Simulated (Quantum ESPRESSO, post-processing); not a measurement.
# Complex bands of CsCl (caesium chloride type) under compression and tension, part 4 of 4

Aim: the equilibrium lattice constant of CsCl (caesium chloride type), and how gap and tunnelling decay along [001] change around it.

Quantum ESPRESSO 7.5; plane-wave DFT, PBE, GBRV ultrasoft pseudopotentials.

So far. Step 6 (Ground state, a = 4.14 Å): The run needed 7 iterations to bring the estimated error under 1e-09 Ry.

The structure was built from a prototype and need not be the compound's stable phase.

## 10. SCF with pw.x, a = 4.389 Å

The input, a4.scf.in:

```
&control
  prefix = 'a4.scf'
  outdir = './out'
  pseudo_dir = './pseudo'
  calculation = 'scf'
  tprnfor = .true.
/
&system
  ibrav = 0
  nat = 2
  ntyp = 2
  ecutwfc = 40
  ecutrho = 200
  occupations = 'fixed'
  nbnd = 12
/
&electrons
  conv_thr = 1e-09
  mixing_beta = 0.6
  electron_maxstep = 120
/
ATOMIC_SPECIES
  Cs  132.9055  cs_pbe_v1.uspp.F.UPF
  Cl  35.4500  cl_pbe_v1.4.uspp.F.UPF
CELL_PARAMETERS angstrom
  4.38900000000000 0.00000000000000 0.00000000000000
  0.00000000000000 4.38900000000000 0.00000000000000
  0.00000000000000 0.00000000000000 4.38900000000000
ATOMIC_POSITIONS crystal
  Cs  0.000000000000 0.000000000000 0.000000000000
  Cl  0.500000000000 0.500000000000 0.500000000000
K_POINTS automatic
  6 6 6 0 0 0
```

Run with:

```sh
> OMP_NUM_THREADS=1 mpirun -n 2 pw.x -nk 2 -in a4.scf.in > a4.scf.out
```

The program printed:

```text
[banner, memory and clock lines left out]
Program PWSCF v.7.5 starts
[...]
Message from routine setup:
[...]
number of electrons       =        16.00
     number of Kohn-Sham states=           12
     kinetic-energy cutoff     =      40.0000  Ry
     charge density cutoff     =     200.0000  Ry
[...]
number of k points=    20
[...]
Dense  grid:    27201 G-vectors     FFT dimensions: (  40,  40,  40)
[...]
negative rho (up, down):  1.589E-02 0.000E+00
     Starting wfcs are   17 randomized atomic wfcs
[...]
negative rho (up, down):  1.628E-02 0.000E+00
[...]
estimated scf accuracy    <       0.09520529 Ry
[...]
negative rho (up, down):  1.562E-02 0.000E+00
[...]
estimated scf accuracy    <       0.01715903 Ry
[...]
negative rho (up, down):  1.530E-02 0.000E+00
[...]
estimated scf accuracy    <       0.00080524 Ry
[...]
negative rho (up, down):  1.534E-02 0.000E+00
[...]
estimated scf accuracy    <       0.00000603 Ry
[...]
negative rho (up, down):  1.535E-02 0.000E+00
[...]
estimated scf accuracy    <       0.00000061 Ry
[...]
negative rho (up, down):  1.535E-02 0.000E+00
[...]
estimated scf accuracy    <          5.3E-09 Ry
[...]
negative rho (up, down):  1.535E-02 0.000E+00
[...]
highest occupied, lowest unoccupied level (ev):     1.6317    6.1306
!    total energy              =     -96.63773386 Ry
     estimated scf accuracy    <          3.8E-10 Ry
[...]
one-electron contribution =     -12.14727665 Ry
     hartree contribution      =      11.89612574 Ry
     xc contribution           =     -39.73211541 Ry
     ewald contribution        =     -56.65446754 Ry
     convergence has been achieved in   7 iterations
     negative rho (up, down):  1.535E-02 0.000E+00
[...]
Total force =     0.000000     Total SCF correction =     0.000000
[...]
```

The job ended after 5.8 s (2 MPI ranks of Intel Xeon Platinum 8488C (Sapphire Rapids), shared host; peak memory 0.21 GiB; 11 s of CPU time).

This step gave:

```
free energy                          : -1314.8234 eV
valence top, on the run's zero       : 1.632 eV
conduction bottom, on the run's zero : 6.131 eV
gap by band count                    : 4.499 eV
```

## 11. Complex bands with pwcond.x, a = 4.389 Å

The input, a4.cbs.in:

```
&inputcond
  outdir = './out'
  prefixl = 'a4.scf'
  band_file = 'a4.cbs'
  ikind = 0
  ewind = 4.0
  epsproj = 1e-05
  nz1 = 7
  energy0 = 7.02
  denergy = -0.27
/
3
  0.00000000 0.00000000 1.00000000
  0.50000000 0.00000000 1.00000000
  0.50000000 0.50000000 1.00000000
31
```

Run with:

```sh
> OMP_NUM_THREADS=1 mpirun -n 2 pwcond.x -in a4.cbs.in > a4.cbs.out
```

The program printed:

```text
[banner, memory and clock lines left out]
Program PWCOND v.7.5 starts
[citation notice left out]

[...]
./out/a4.scf.save/

[...]
negative rho (up, down):  1.535E-02 0.000E+00
     Reading collected, re-writing distributed wavefunctions

===== INPUT FILE containing the left lead =====

     GEOMETRY:

     lattice parameter (alat)  =       8.2940  a.u.
     the volume                =     570.5495 (a.u.)^3
     the cross section         =      68.7906 (a.u.)^2
     l of the unit cell        =       1.0000 (alat)
[...]
0.2904225   0.0000000   6.7500000
 Left moving states:
   k1(2pi/a)   k2(2pi/a)   E-Ef (eV)
  -0.2904225   0.0000000   6.7500000
[... further energies and points left out ...]
---  E-Ef =   -0.8100000  k =    0.5000000   0.5000000
---  ie =         30  ik =          3
 Nchannels of the left tip =            0
 Right moving states:
   k1(2pi/a)   k2(2pi/a)   E-Ef (eV)
 Left moving states:
   k1(2pi/a)   k2(2pi/a)   E-Ef (eV)

---  E-Ef =   -1.0800000  k =    0.5000000   0.5000000
---  ie =         31  ik =          3
 Nchannels of the left tip =            0
 Right moving states:
   k1(2pi/a)   k2(2pi/a)   E-Ef (eV)
 Left moving states:
   k1(2pi/a)   k2(2pi/a)   E-Ef (eV)

[...]
```

It took 66 s on 2 MPI ranks; peak memory 0.15 GiB.

Numbers from this step:

| Quantity | Value |
| --- | --- |
| peak of the smallest κ at the zone centre | 0.377 Å⁻¹ |
| energy of the peak at the zone centre | 1.89 eV |
| peak of the smallest κ at (1/2, 0) | 0.599 Å⁻¹ |
| peak of the smallest κ at (1/2, 1/2) | 0.441 Å⁻¹ |

K across = (0, 0) in the cell's reciprocal vectors; values within 0.0025 1/Å of each other count once, columns are sorted by size at each energy, a dash where no further value was kept. Im kz of the slowest decaying states against energy, zero at the highest filled level of the SCF mesh:

```
energy (eV)  decay 1 (Å⁻¹)  decay 2 (Å⁻¹)  decay 3 (Å⁻¹)
      -1.08           0.26           0.64          0.767
      -0.54          0.622          0.627           1.29
       0.00          0.049          0.144          0.612
       0.27          0.218          0.603          0.618
       0.81          0.323          0.582          0.953
       1.35          0.365          0.558          0.977
       1.89          0.377          0.532           0.98
       2.16          0.375          0.517          0.977
       2.70          0.356          0.484          0.931
       3.24          0.317          0.447          0.841
       3.78          0.253            0.4          0.739
       4.05          0.204          0.372          0.682
       4.59          0.302          0.545          0.876
       5.13          0.192          0.345           0.84
       5.67          0.798           1.11           1.13
       5.94          0.775           1.08           1.09
       6.48          0.177          0.723           1.01
       7.02           0.14          0.261          0.663
```

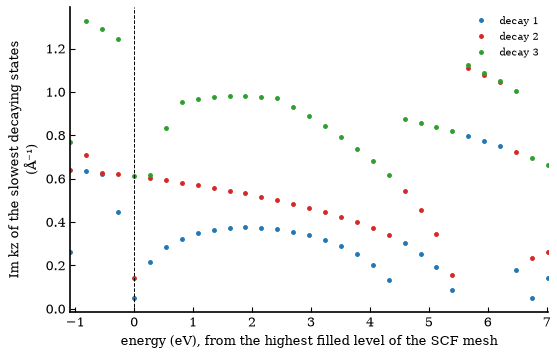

Im kz of the slowest decaying states against energy.

## 12. The series side by side

Energy, gap and decay by lattice constant:

```
a (Å)  energy over the lowest (eV a cell)  gap on the mesh (eV)  slowest κ at mid-gap (1/Å)      at k across  peak of κ at the zone centre (1/Å)
3.892                               0.217                  5.15                       0.378  the zone centre                               0.379
4.016                               0.064                  5.32                       0.377  the zone centre                               0.378
4.140                               0.001                  5.22                       0.373  the zone centre                               0.376
4.264                               0.000                  4.84                       0.373  the zone centre                               0.376
4.389                               0.044                  4.50                       0.373  the zone centre                               0.377
```

## 13. A check by hand

Through 10 Å of barrier T ∝ exp(−2κd) is exp(−20 × 0.378) = 0.00052 at a = 3.892 Å and exp(−20 × 0.373) = 0.00058 at 4.389 Å, interfaces aside.

## 14. Summary of results

| Property | Result |
| --- | --- |
| lattice constant of least energy | 4.202 Å |
| at a = 3.892 Å: gap, slowest decay at mid-gap | 5.15 eV, 0.378 1/Å |
| at a = 4.016 Å: gap, slowest decay at mid-gap | 5.32 eV, 0.377 1/Å |
| at a = 4.140 Å: gap, slowest decay at mid-gap | 5.22 eV, 0.373 1/Å |
| at a = 4.264 Å: gap, slowest decay at mid-gap | 4.84 eV, 0.373 1/Å |
| at a = 4.389 Å: gap, slowest decay at mid-gap | 4.50 eV, 0.373 1/Å |

In words: At a = 4.140 Å, the point nearest the energy minimum, the gap is 5.22 eV and the slowest state decays with κ = 0.373 1/Å at mid-gap (PBE, GBRV ultrasoft). A third-order Birch-Murnaghan fit puts the least energy at a = 4.202 Å. As the lattice grows from 3.89 to 4.39 Å the gap changes direction (5.15 to 4.50 eV) and the slowest decay at mid-gap falls (0.378 to 0.373 1/Å). Of the three points across the current, the slowest decay belongs to the zone centre throughout. In a two-band model κ at mid-gap is 0.5123 √(m* E_g/4) with m* in electron masses; the values here ask for m* of 0.41 to 0.47, while κ/E_g runs from 0.071 to 0.083 1/(Å eV). κ at mid-gap is interpolated between grid points. Where the gap is indirect this mass is a fitting number, not a band mass. The structure type is imposed. Only three points across the current were solved, and the gap is that of the SCF mesh. A semilocal gap is too small, and so are decay constants deep inside it. Spin-orbit coupling is left out; depending on the atoms that carry the levels of interest, it can split and shift them by tens to hundreds of meV.

[Logs are printed without paths, hosts, clocks, repeated set-up lines and the standing remarks that a program may print on its own settings, such as how far it seeks lower states.]

[Hosts, paths, dates, database ids (printed as entryN), source tags and the programs' standing remarks are cut or masked in the printed files.]

[Maps of the electrostatic potential energy from the unnamed code leave out the sawtooth potential of an applied field or a dipole correction, so their vacuum need not be flat; planar profiles and work functions include it.]
